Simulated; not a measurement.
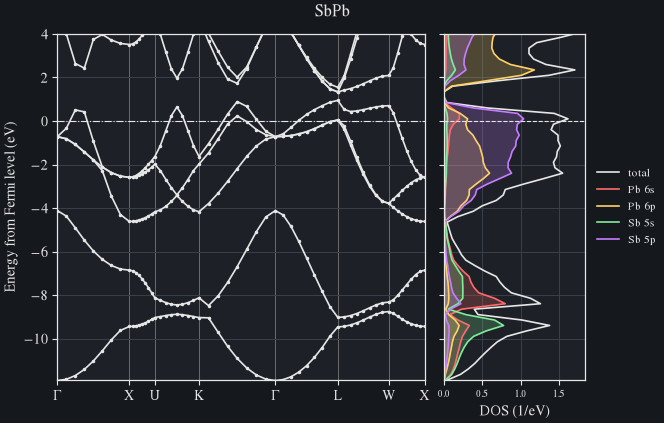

Band structure and density of states. Energies are counted from the Fermi level. The path runs straight from each named point to the next. The partial curves are projected on Löwdin-orthogonalised atomic shells.

Q: Which Bravais lattice do the labels of the path belong to?

A: A face-centred cubic lattice: the path Γ–X–U–K–Γ–L–W–X runs through the special points of its Brillouin zone.

System: SbPb, space group Fm-3m (No. 225), 2 atoms in the cell, a structure borrowed from another compound.

Method: DFT with r2SCAN, PAW plane waves, no spin polarisation, 9×9×9 k mesh, Fermi-Dirac smearing of 0.1 eV.

Q: Does this material conduct, going by its bands?

A: A metal: bands cross the Fermi level along this path.

Q: What carries the states at the Fermi level?

A: By projected weight, the states within 0.3 eV of the Fermi level are Sb 5p (65 %) and Pb 6p (20 %).

Q: What is the density of states at the Fermi level?

A: The density of states at the Fermi level is about 1.5 per eV and cell (mean within 0.25 eV), or 0.76 per atom.

The structure was built from a prototype or by substitution, so it need not be a known phase. Spin-orbit coupling is left out, which matters for Pb.

Time and hardware: the run behind this (2 atoms in its input) needed 11 s of wall time on one thread (processor not recorded). The program was a development build.
